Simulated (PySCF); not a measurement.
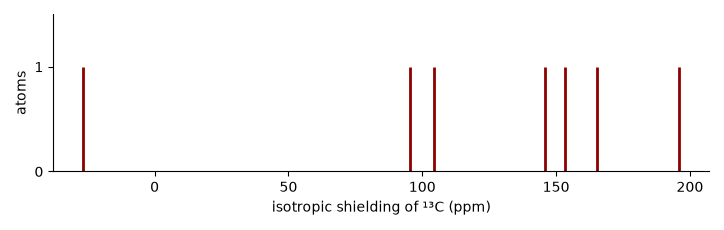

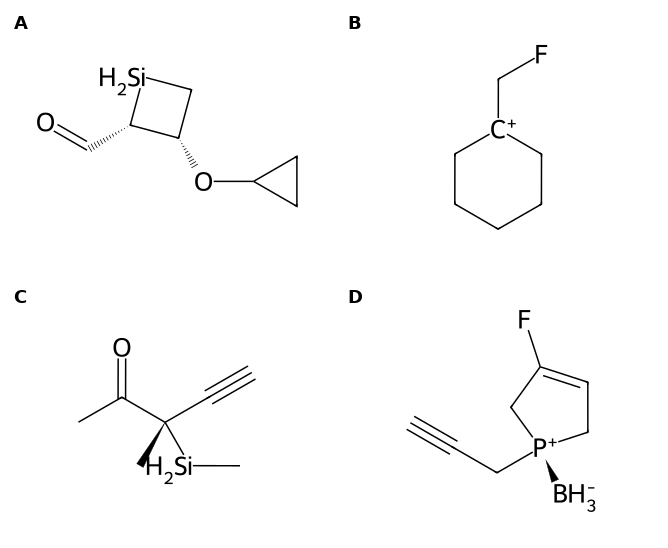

The sticks are computed shieldings of one of the molecules, for one fixed geometry (GFN2-xTB) with near-equal lines merged to their mean. Low shielding means a high chemical shift. Method: GIAO PBE0/pcSseg-1 NMR shielding, non-relativistic, gas phase (PySCF 2.14.0).

> Match the spectrum to a structure.

C, `C#C[C@](C)([SiH2]C)C(C)=O`. Its 7 C atoms give lines at −26.8, 95.3, 104.3, 146.0, 153.4, 165.2, 196.0 ppm.

The geometry is semi-empirical. Around B, P, Si such bond lengths and angles can be off by a tenth of an ångström or more and by several degrees, and values that hang on the shape move with them.

Run times: 4 timed runs behind this (PBE0/pcSseg-1 NMR shielding; inputs of 20 to 22 atoms) took 31 s to 1.7 min of wall time each, on one thread of Arm Neoverse N1 or Arm Neoverse V2. The hosts were shared with other jobs.
